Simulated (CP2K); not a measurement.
**C2HBrO (SMILES BrC1=CO1), run twice**

Wanted: the energy of C2HBrO, GFN1-xTB.

The results are computed with CP2K 2026.2.

2 further runs of the same task are left out: 2 that didn't finish.

## Step 1: The molecule

C2HBrO has 5 atoms, charge 0, and is taken as a singlet. SMILES: `BrC1=CO1`. The shape is that of a GFN2-xTB optimisation.

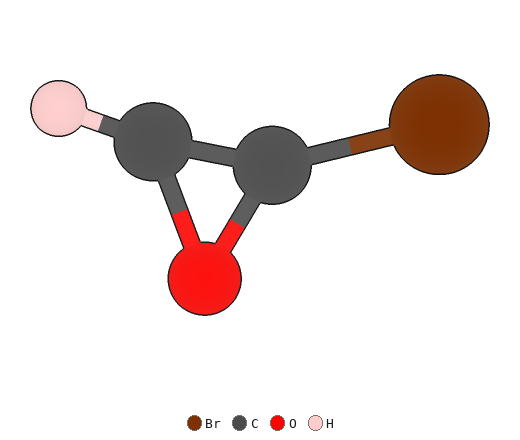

The structure, seen from a chosen angle (bromine brown, carbon dark grey, oxygen red, hydrogen pink).

## Step 2: First attempt

Input file molecule.inp:

```
&GLOBAL
    PROJECT_NAME molecule
    RUN_TYPE ENERGY
    PRINT_LEVEL MEDIUM
&END GLOBAL

&FORCE_EVAL
    METHOD QS
    &DFT
        CHARGE 1
        &QS
            METHOD XTB
            EPS_DEFAULT 1.0E-10
            &XTB
                GFN_TYPE TBLITE
                &TBLITE
                    METHOD GFN1
                &END TBLITE
                CHECK_ATOMIC_CHARGES F
            &END XTB
        &END QS
        &POISSON
            PERIODIC NONE
            POISSON_SOLVER ANALYTIC
        &END POISSON
        &SCF
            SCF_GUESS ATOMIC
            EPS_SCF 1.0E-06
            MAX_SCF 150
            ADDED_MOS 8
            &DIAGONALIZATION
                ALGORITHM STANDARD
            &END DIAGONALIZATION
            &MIXING
                METHOD DIRECT_P_MIXING
                ALPHA 0.4
            &END MIXING
            &SMEAR ON
                METHOD FERMI_DIRAC
                ELECTRONIC_TEMPERATURE [K] 300
            &END SMEAR
        &END SCF
        &PRINT
            &MOMENTS
                PERIODIC F
                REFERENCE COM
                MAX_MOMENT 1
            &END MOMENTS
            &MO ON
                ENERGIES T
                OCCUPATION_NUMBERS T
                NDIGITS 6
                &EACH
                    QS_SCF 0
                &END EACH
                ADD_LAST NUMERIC
            &END MO
            &HIRSHFELD OFF
            &END HIRSHFELD
        &END PRINT
    &END DFT
    &SUBSYS
        &CELL
            ABC 15.8 13.1 13.7
            PERIODIC NONE
        &END CELL
        &COORD
            UNIT bohr
            Br    -3.9986983     1.3521557     0.9361136
            C     -0.8915728     0.2603098     0.0069731
            C      1.4210740    -0.3418704     0.3748839
            O      0.2038259    -0.4671214    -2.2761940
            H      3.2653901    -0.8034927     0.9582234
        &END COORD
        &TOPOLOGY
            &CENTER_COORDINATES
            &END CENTER_COORDINATES
        &END TOPOLOGY
    &END SUBSYS
&END FORCE_EVAL
```

Run with:

```
$ OMP_NUM_THREADS=1 cp2k.psmp molecule.inp > molecule.out
```

What it wrote:

```text
CP2K| version string:                                       CP2K version 2026.2
[...]
 GLOBAL| Method name                                                        CP2K
[...]
 GLOBAL| Run type                                                         ENERGY
[...]
                             - Atoms:                                          5
[...]
                             - Spherical basis functions:                     23
[...]
 Number of electrons:                                                         21
[...]
  *** SCF run converged in    14 steps ***
[...]
  Fermi energy:                                                -0.71938354283791
[...]
 TB_DIPOLE| Moment [Debye]          5.95651276      -1.44342019       1.80668737
 TB_DIPOLE| Derivative [a.u.]       0.00000000       0.00000000       0.00000000
[...]
 ENERGY| Total FORCE_EVAL ( QS ) energy [hartree]            -12.634808574777121
[...]
```

Wall time 0.44 s (1 thread of Arm Neoverse N1, shared host); peak memory 0.14 GiB.

## Step 3: Diagnosis

It ran to the end. The result can't be trusted all the same.

Cause: the electron count doesn't fit the spin or reference typed: an even count needs an odd multiplicity, an odd count an even one. To mend it: charge 0 in place of 1. That is the species meant; for the charge typed, the multiplicity would have to change.

## Step 4: The mended input

Input file qs.inp:

```
&GLOBAL
   PROJECT_NAME qs
   RUN_TYPE ENERGY
   PRINT_LEVEL MEDIUM
&END

&FORCE_EVAL
   METHOD QUICKSTEP
   &DFT
      &QS
         METHOD XTB
         EPS_DEFAULT 1.0E-10
         &XTB
            GFN_TYPE TBLITE
            &TBLITE
               METHOD GFN1
            &END
            CHECK_ATOMIC_CHARGES F
         &END
      &END
      &POISSON
         PERIODIC NONE
         POISSON_SOLVER ANALYTIC
      &END
      ! self-consistent field
      &SCF
         SCF_GUESS ATOMIC
         EPS_SCF 1.0E-06
         MAX_SCF 150
         ADDED_MOS 8
         &DIAGONALIZATION
            ALGORITHM STANDARD
         &END
         &MIXING
            METHOD DIRECT_P_MIXING
            ALPHA 0.4
         &END
         &SMEAR ON
            METHOD FERMI_DIRAC
            ELECTRONIC_TEMPERATURE [K] 300
         &END
      &END
      &PRINT
         &MOMENTS
            PERIODIC F
            REFERENCE COM
            MAX_MOMENT 1
         &END
         &MO ON
            ENERGIES T
            OCCUPATION_NUMBERS T
            NDIGITS 6
            &EACH
               QS_SCF 0
            &END
            ADD_LAST NUMERIC
         &END
         &HIRSHFELD OFF
         &END
      &END
   &END
   &SUBSYS
      ! box in angstrom
      &CELL
         ABC 15.8 13.1 13.7
         PERIODIC NONE
      &END
      &COORD
         UNIT bohr
         Br    -3.9986983     1.3521557     0.9361136
         C     -0.8915728     0.2603098     0.0069731
         C      1.4210740    -0.3418704     0.3748839
         O      0.2038259    -0.4671214    -2.2761940
         H      3.2653901    -0.8034927     0.9582234
      &END
      &TOPOLOGY
         &CENTER_COORDINATES
         &END
      &END
   &END
&END
```

Run with:

```
$ OMP_NUM_THREADS=1 cp2k.psmp qs.inp > qs.out
```

What it wrote:

```text
CP2K| version string:                                       CP2K version 2026.2
[...]
 GLOBAL| Method name                                                        CP2K
[...]
 GLOBAL| Run type                                                         ENERGY
[...]
                             - Atoms:                                          5
[...]
                             - Spherical basis functions:                     23
[...]
 Number of electrons:                                                         22
[...]
  *** SCF run converged in    16 steps ***
[...]
  Fermi energy:                                                -0.31940733501994
[...]
 TB_DIPOLE| Moment [Debye]          0.18929433       0.48895534       3.06565808
 TB_DIPOLE| Derivative [a.u.]       0.00000000       0.00000000       0.00000000
[...]
 ENERGY| Total FORCE_EVAL ( QS ) energy [hartree]            -13.194408252275140
[...]
```

It took 0.45 s on 1 thread of Arm Neoverse N1, shared host; peak memory 0.14 GiB.

## Step 5: What came out

At GFN1-xTB:

| quantity | value |
| --- | --- |
| total energy | -13.19441 Eh |
| dipole moment (from atomic charges alone) | 3.11 D |
| HOMO energy | -10.91 eV |
| LUMO energy | -7.80 eV |
| HOMO–LUMO gap | 3.12 eV |

What this shows: The dipole comes from point charges on the atoms alone, without atomic dipoles, so it is partial.
